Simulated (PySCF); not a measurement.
**Atomic calculation, with input and output: As**

As, configuration 1s2 2s2 2p6 3s2 3p6 3d10 4s2 4p2 4d1, multiplicity 4. Computed at this level: unrestricted PBE, x2c-QZVPPall plus 1 even-tempered diffuse shell per l, spin-free X2C-1e, Gaussian nucleus (PySCF).

**Input file**
```python
from pyscf import gto, scf, dft, mp, cc
import basis_set_exchange as bse
mol = gto.M(atom="As 0 0 0", charge=0, spin=3, symmetry="D2h",
            basis=gto.basis.parse(bse.get_basis("x2c-QZVPPall", elements=["As"], fmt="nwchem", augment_diffuse=1)),
            nucmod="G")
mf = dft.UKS(mol, xc="PBE").sfx2c1e()
mf.irrep_nelec = {'Ag': (7, 6), 'B1g': (1, 1), 'B2g': (1, 1), 'B3g': (1, 1), 'B1u': (2, 2), 'B2u': (3, 2), 'B3u': (3, 2)}
mf.kernel()
```

The script is an equivalent of what the driver set up; the driver started from orbitals of its own, so the log can be shorter than this script's would be, and it computed the properties (radii, ⟨L²⟩, response) afterwards. It held the occupations shell by shell, which the script's counts by irreducible representation don't always enforce.

Hardware: 1 CPU thread, shared host.

**Output (extracts)**
```
damping factor = 0
level_shift factor = 0
DIIS = <class 'pyscf.scf.diis.CDIIS'>
diis_start_cycle = 1
diis_space = 10
diis_damp = 0
SCF conv_tol = 1e-09
SCF conv_tol_grad = None
number electrons alpha = 18  beta = 15
XC functionals = PBE
    J. P. Perdew, K. Burke, and M. Ernzerhof.,  Phys. Rev. Lett. 77, 3865 (1996)
    J. P. Perdew, K. Burke, and M. Ernzerhof.,  Phys. Rev. Lett. 78, 1396 (1997)
    J. P. Perdew, K. Burke, and M. Ernzerhof.,  Phys. Rev. Lett. 77, 3865 (1996)
    J. P. Perdew, K. Burke, and M. Ernzerhof.,  Phys. Rev. Lett. 78, 1396 (1997)
cycle= 1 E= -2260.17546273484  delta_E= -0.0255  |g|= 0.14  |ddm|= 0.424
cycle= 2 E= -2260.1741909657  delta_E= 0.00127  |g|= 0.198  |ddm|= 0.0954
cycle= 3 E= -2260.17724531015  delta_E= -0.00305  |g|= 0.00655  |ddm|= 0.0356
cycle= 4 E= -2260.17724974947  delta_E= -4.44e-06  |g|= 0.000866  |ddm|= 0.00563
cycle= 5 E= -2260.17724994427  delta_E= -1.95e-07  |g|= 0.000159  |ddm|= 0.00139
cycle= 6 E= -2260.17724995255  delta_E= -8.27e-09  |g|= 7.63e-06  |ddm|= 0.00023
cycle= 7 E= -2260.17724995258  delta_E= -3.55e-11  |g|= 3.78e-07  |ddm|= 1.87e-05
converged SCF energy = -2260.17724995258  <S^2> = 3.7509751  2S+1 = 4.0004875
```

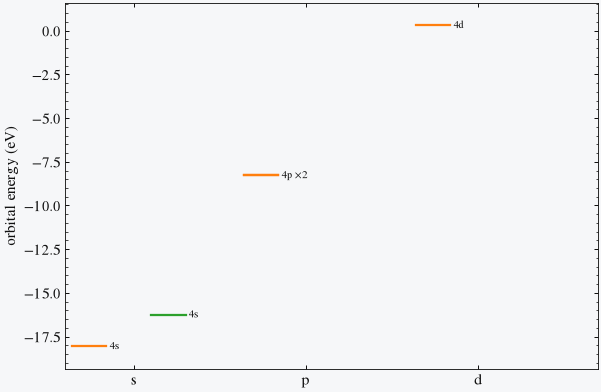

*Orbital energies of the mean field, from the top down to −18.1 eV, by angular momentum, α spin at the left of each column and β at the right; ×n counts the orbitals under one label. Empty levels that the record names by l alone aren't drawn.*

The highest filled orbital is 4d α at 0.302 eV, the lowest empty one p α at −8.22 eV. A filled level above zero isn't a property of the atom (see the remarks).

**Summary**

| quantity | value |
| --- | --- |
| outcome | converged; a filled orbital lies above zero |
| total energy | −2260.1772 hartree |
| ⟨S²⟩ | 3.751 |
| ⟨L²⟩ | 7.96 |
| SCF iterations | 7 |
| CPU time | 5 s (integrals apart) |

**Notes**

The highest filled orbital (4d, 0.302 eV) lies above zero. Either the basis lacks functions of the right size for that shell or the functional's self-interaction leaves it unbound, so its level and radius depend on the basis and aren't properties of the atom. The driver held the occupations shell by shell, and empty p and s levels lie below the filled 4d. The script shown fixes the counts by irreducible representation only, so by itself it can fall to another configuration. This is not the ground configuration of the species. ⟨L²⟩ departs from that of the intended term, so the determinant mixes terms.
